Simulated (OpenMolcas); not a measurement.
**GeH₃Br: excited-state calculation (part 1 of 3)**

System: GeH₃Br.
Method: NEVPT2/ANO-S-VDZP (OpenMolcas 26.06).

The geometry comes from this level: PBE0-D4/def2-TZVP.

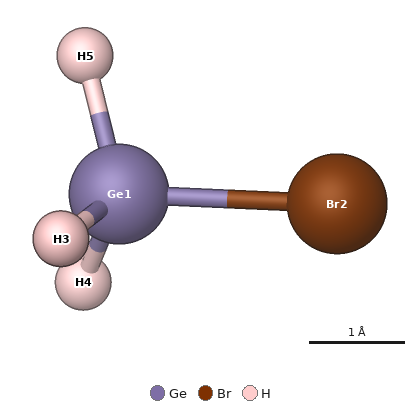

The structure (ball-and-stick view, seen at a tilt; atoms are numbered from 1 in the order of the input). Sticks mark near contacts. Bond lengths as drawn: Br–Ge 2.31 Å and Ge–H 1.53 Å.

Input:
```
>>> EXPORT MOLCAS_PRINT=2

&GATEWAY
 Coord
 5
 angstrom
 Ge       0.139040       0.013690      -0.129150
 Br      -1.548450      -0.152490       1.438270
 H        0.128210       1.452190      -0.655100
 H       -0.172230      -0.995930      -1.238090
 H        1.453450      -0.317450       0.584070
 Basis=ANO-S-VDZP
 Group=NoSym

&SEWARD

&RASSCF
 FileOrb=$CurrDir/step2.RasOrb
 Spin=1
 Nactel=2 0 0
 Inactive=34
 Ras2=2
 CIRoot=3 3 1
 OrbListing=Nothing
 OrbAppear=Compact

&CASPT2
 SC-NEVPT2
 Multistate=all
```

Hardware: 1 thread of Arm Neoverse V2, 24 GiB of memory available, shared host.

Run as:
```bash
export MOLCAS_MEM=1860
pymolcas step3.input > step3.log
```

Output:
```
--- Start Module: gateway ---

                                              &GATEWAY

                       available to each process: 1.9 GB of memory, 1 thread

++    Symmetry information:
      ---------------------

                    Character Table for C1

                             E
                    a        1  x, y, xy, Rz, z, xz, Ry, yz, Rx, I
--

++    Basis set information:
      ----------------------

      Basis set label: GE.ANO-S...5S4P2D.

      Electronic valence basis set:
      ------------------
      Associated Effective Charge  32.000000 au
      Associated Actual Charge     32.000000 au
      Nuclear Model: Point charge

      Shell  nPrim  nBasis  Cartesian Spherical Contaminant
         s      17       5        X
         p      15       4        X
         d       9       2                 X

      Basis set label: BR.ANO-S...5S4P2D.

      Electronic valence basis set:
      ------------------
      Associated Effective Charge  35.000000 au
      Associated Actual Charge     35.000000 au
      Nuclear Model: Point charge

      Shell  nPrim  nBasis  Cartesian Spherical Contaminant
         s      17       5        X
         p      15       4        X
         d       9       2                 X

      Basis set label: H.ANO-S...2S1P.

      Electronic valence basis set:
      ------------------
      Associated Effective Charge   1.000000 au
      Associated Actual Charge      1.000000 au
      Nuclear Model: Point charge

      Shell  nPrim  nBasis  Cartesian Spherical Contaminant
         s       7       2        X
         p       3       1        X
--

++    Molecular structure info:
      -------------------------

                    ************************************************
                    **** Cartesian Coordinates / bohr, angstrom ****
                    ************************************************

     Center  Label                x              y              z                     x              y              z
        1      GE1              0.262748       0.025870      -0.244058              0.139040       0.013690      -0.129150
        2      BR2             -2.926146      -0.288164       2.717936             -1.548450      -0.152490       1.438270
        3      H3               0.242282       2.744241      -1.237960              0.128210       1.452190      -0.655100
        4      H4              -0.325468      -1.882035      -2.339651             -0.172230      -0.995930      -1.238090
        5      H5               2.746622      -0.599894       1.103732              1.453450      -0.317450       0.584070

                    ***************************************
                    *    InterNuclear Distances / bohr    *
                    ***************************************

               1 GE1           2 BR2           3 H3            4 H4            5 H5
    1 GE1      0.000000
    2 BR2      4.363608        0.000000
    3 H3       2.894443        5.906228        0.000000
    4 H4       2.894410        5.906195        4.789415        0.000000
    5 H5       2.894435        5.906195        4.789413        4.789417        0.000000

                    *******************************************
                    *    InterNuclear Distances / angstrom    *
                    *******************************************

               1 GE1           2 BR2           3 H3            4 H4            5 H5
    1 GE1      0.000000
    2 BR2      2.309122        0.000000
    3 H3       1.531673        3.125442        0.000000
    4 H4       1.531656        3.125424        2.534449        0.000000
    5 H5       1.531669        3.125424        2.534448        2.534450        0.000000

                    **************************************
                    *    Valence Bond Angles / degree    *
                    **************************************
                          Atom centers                 Phi
                      3 H3       1 GE1      4 H4       111.66
                      3 H3       1 GE1      5 H5       111.65
                      4 H4       1 GE1      5 H5       111.66
--

            Nuclear Potential Energy            308.23979154 au

--- Stop Module: gateway /rc=_RC_ALL_IS_WELL_ ---

--- Start Module: seward ---

                                              &SEWARD

                       available to each process: 1.9 GB of memory, 1 thread

               SEWARD will generate:
                  Multipole Moment integrals up to order  2
                  Kinetic Energy integrals
                  Nuclear Attraction integrals (point charge)
                  One-Electron Hamiltonian integrals
                  Velocity integrals
                  Orbital angular momentum around ( -1.3398  -0.1319   1.2444 )
                  Velocity quadrupole around ( -1.3398  -0.1319   1.2444 )
                  Two-Electron Repulsion integrals

                   Integrals are discarded if absolute value <: 1.00E-14
                   Integral cutoff threshold is set to       <: 1.00E-16

            Nuclear Potential Energy            308.23979154 au

      Basis set specifications :
      Symmetry species         a
      Basis functions           69

--- Stop Module: seward /rc=_RC_ALL_IS_WELL_ ---
--- Module seward spent 3 seconds ---

--- Start Module: rasscf ---

                                              &RASSCF

                       available to each process: 1.9 GB of memory, 1 thread

      Header of the ONEINT file:
      --------------------------

      OrdInt status: non-squared

      Cartesian coordinates in angstrom:
      -----------------------------------------------------
      No.  Label        X            Y            Z
      -----------------------------------------------------
       1   GE1        0.13904000   0.01369000  -0.12915000
       2   BR2       -1.54845000  -0.15249000   1.43827000
       3   H3         0.12821000   1.45219000  -0.65510000
       4   H4        -0.17223000  -0.99593000  -1.23809000
       5   H5         1.45345000  -0.31745000   0.58407000
      -----------------------------------------------------
      Nuclear repulsion energy =  308.23979154

++    Wave function specifications:
      -----------------------------

      Number of closed shell electrons          68
      Number of electrons in active shells       2
      Max number of holes in RAS1 space          0
      Max nr of electrons in RAS3 space          0
      Number of inactive orbitals               34
      Number of active orbitals                  2
      Number of secondary orbitals              33
      Spin quantum number                      0.0
      State symmetry                             1
--

++    Orbital specifications:
      -----------------------

      Symmetry species                           1
                                                 a
      Frozen orbitals                            0
      Inactive orbitals                         34
      Active orbitals                            2
      RAS1 orbitals                              0
      RAS2 orbitals                              2
      RAS3 orbitals                              0
      Secondary orbitals                        33
      Deleted orbitals                           0
      Number of basis functions                 69
--

++    CI expansion specifications:
      ----------------------------

      Number of CSFs                             3
      Number of spin combinations                3
      Number of determinants                     4
      Number of root(s) required                 3
      Root chosen for geometry opt.              3
      CI roots used                              1     2     3
      weights                                0.333 0.333 0.333
      highest root included in the CI            3
      max. size of the explicit Hamiltonian      3
--

++    Optimization specifications:
      ----------------------------

      RASSCF algorithm: Conventional
      Maximum number of macro iterations       200
      Maximum number of SX iterations          100
      Threshold for RASSCF energy            1.000E-08
      Threshold for max MO rotation          1.000E-01
      Threshold for max BLB element          1.000E-04
      Level shift parameter                  5.000E-01
      Make Quasi-Newton update
--

      The MO-coefficients are taken from the file:
      step2.RasOrb
      Title: RASSCF average (pseudo-natural) orbitals

      Total molecular charge    0.00

      ************************************************************************************************************************
      *                                            Wave function control section                                             *
      ************************************************************************************************************************

                                         RASSCF iterations: Energy and convergence statistics
                                         ----------------------------------------------------

          iter iter root      energy       change     param      element    value   shift minimum  type update hh:mm:ss
 Nr of preliminary CI iterations:   1
      Total energies have been shifted. Add                -4000.00 au
        1   1    3    0  -649.32713522    0.00E+00   3.33E-05   34  36 1  1.89E-05   0.24   0.00    SX    NO    0:00:00
        2   1    3    0  -649.32713522   -3.85E-09   3.29E-05   34  36 1  1.87E-05   0.24   0.00    SX    NO    0:00:00
        3   1    3    0  -649.32713522   -2.51E-09  -3.26E-05   34  36 1  1.85E-05   0.24   0.00    SX    NO    0:00:00
        4   1    3    0  -649.32713523   -2.15E-09  -3.23E-05   34  36 1  1.83E-05   0.24   0.00    SX    NO    0:00:00
      Convergence after  4 iterations
        5   1    3    0  -649.32713523   -1.98E-09  -3.23E-05   34  36 1  1.82E-05   0.24   0.00    SX    NO    0:00:00

      ************************************************************************************************************************
                                                      Wave function printout:
                       occupation of active orbitals, and spin coupling of open shells (u,d: Spin up or down)
      ************************************************************************************************************************

      Note: transformation to natural orbitals
      has been made, which may change the order of the CSFs.

      printout of CI-coefficients larger than  0.05 for root  1
      energy=   -4649.613097
      conf/sym  11     Coeff  Weight
             1  20   0.96550 0.93220
             2  ud  -0.25978 0.06749

      printout of CI-coefficients larger than  0.05 for root  2
      energy=   -4649.355450
      conf/sym  11     Coeff  Weight
             1  20   0.25552 0.06529
             2  ud   0.93204 0.86870
             3  02  -0.25693 0.06601

      printout of CI-coefficients larger than  0.05 for root  3
      energy=   -4649.012859
      conf/sym  11     Coeff  Weight
             1  20   0.05015 0.00251
             2  ud   0.25262 0.06381
             3  02   0.96627 0.93367

      Natural orbitals and occupation numbers for root  1
      sym 1:   1.999452   0.000548

      Natural orbitals and occupation numbers for root  2
      sym 1:   0.998003   1.001997

      Natural orbitals and occupation numbers for root  3
      sym 1:   0.000548   1.999452

      ************************************************************************************************************************
      *                                                    Final results                                                     *
      ************************************************************************************************************************

++    Final optimization conditions:
      ------------------------------

      Average CI energy                           -4649.32713523
      RASSCF energy for state  3                  -4649.01285855
      Super-CI energy                                -0.00000000
      RASSCF energy change                           -0.00000000
      Max change in MO coefficients              -2.294E-05
      Max non-diagonal density matrix element    -3.225E-05
      Maximum BLB matrix element                  1.817E-05
      (orbital pair  34,  36 in symmetry   1)
      Norm of electronic gradient            1.556E-01
--

      Final state energy(ies):
      ------------------------

::    RASSCF root number  1 Total energy:  -4649.61309682
::    RASSCF root number  2 Total energy:  -4649.35545031
::    RASSCF root number  3 Total energy:  -4649.01285855
      Von Neumann Entropy (Root   1) =  0.00364

      Mulliken population analysis for root number:  1
      -----------------------------------------------

++    Molecular charges:
      ------------------

      Mulliken charges per centre
      ---------------------------

                GE1     BR2     H3      H4      H5
      Total   31.3360 35.3662  1.1055  1.0845  1.1078

      N-E      0.6640 -0.3662 -0.1055 -0.0845 -0.1078

      Total electronic charge=   70.000000

      Total            charge=   -0.000000
--

      Expectation values of various properties for root number:  1
      -----------------------------------------------------------

++    Molecular properties:
      ---------------------

      Charge (e):
                      =   -0.0000
      Dipole Moment (debye):
      Origin of the operator (angstrom)=   -0.7090   -0.0698    0.6585
                   X=  2.1215E+00               Y=  9.7218E-02               Z= -2.1646E+00           Total=  3.0324E+00
      Quadrupole Moment (debye*angstrom):
      Origin of the operator (angstrom)=   -0.7090   -0.0698    0.6585
                  XX= -3.7953E+01              XY=  1.1247E-01              XZ= -8.3050E-01              YY= -3.8549E+01
                  YZ=  2.2159E-01              ZZ= -3.7612E+01
      In traceless form (debye*angstrom)
                  XX=  1.2671E-01              XY=  1.6871E-01              XZ= -1.2457E+00              YY= -7.6623E-01
                  YZ=  3.3238E-01              ZZ=  6.3951E-01
--

      LoProp population analysis for root number:  1
      -----------------------------------------------

++    LoProp analysis:
      ----------------

++    Static properties:
      ------------------

      LoProp Charges per center

                   GE1      BR2      H3       H4       H5
      Nuclear     32.0000  35.0000   1.0000   1.0000   1.0000
      Electronic -31.3603 -35.3529  -1.1016  -1.0812  -1.1040

      Total        0.6397  -0.3529  -0.1016  -0.0812  -0.1040
--

      Natural Bond Order analysis for root number:  1

++    Natural Bond Order analysis
      ---------------------------
      Based on LoProp computed density
      -------------------------------------------------------------------------------------
      Atom A       Atom B       Bond Order
      -------------------------------------------------------------------------------------
      NBO located      0.995 non-bonded electrons on atom GE1
      NBO located      1.004 non-bonded electrons on atom GE1
      NBO located      1.003 non-bonded electrons on atom GE1
      NBO located      1.001 non-bonded electrons on atom GE1
      NBO located      0.999 non-bonded electrons on atom GE1
      NBO located      0.999 non-bonded electrons on atom GE1
      NBO located      0.999 non-bonded electrons on atom GE1
      NBO located      0.999 non-bonded electrons on atom GE1
      NBO located      1.000 non-bonded electrons on atom GE1
      NBO located      1.000 non-bonded electrons on atom GE1
      NBO located      1.000 non-bonded electrons on atom GE1
      NBO located      1.000 non-bonded electrons on atom GE1
      NBO located      1.000 non-bonded electrons on atom GE1
      NBO located      1.000 non-bonded electrons on atom GE1
      NBO located      0.990 non-bonded electrons on atom BR2
      NBO located      0.999 non-bonded electrons on atom BR2
      NBO located      1.000 non-bonded electrons on atom BR2
      NBO located      1.000 non-bonded electrons on atom BR2
      NBO located      1.000 non-bonded electrons on atom BR2
      NBO located      1.000 non-bonded electrons on atom BR2
      NBO located      1.000 non-bonded electrons on atom BR2
      NBO located      1.000 non-bonded electrons on atom BR2
      NBO located      1.000 non-bonded electrons on atom BR2
      NBO located      1.000 non-bonded electrons on atom BR2
      NBO located      1.000 non-bonded electrons on atom BR2
      NBO located      1.000 non-bonded electrons on atom BR2
      NBO located      1.000 non-bonded electrons on atom BR2
      NBO located      1.000 non-bonded electrons on atom BR2
      NBO located      1.000 non-bonded electrons on atom BR2
      The remaining    7.435 electrons are to be considered as diffuse
--

--

      Von Neumann Entropy (Root   2) =  1.00000

      Mulliken population analysis for root number:  2
      -----------------------------------------------

++    Molecular charges:
      ------------------

      Mulliken charges per centre
      ---------------------------

                GE1     BR2     H3      H4      H5
      Total   32.0046 34.7948  1.0541  1.0984  1.0480

      N-E     -0.0046  0.2052 -0.0541 -0.0984 -0.0480
```

The OpenMolcas run behind this (5 atoms in its input) took 6.6 s of wall time on one thread of Arm Neoverse V2. The machine was shared with other jobs, which can slow a run.
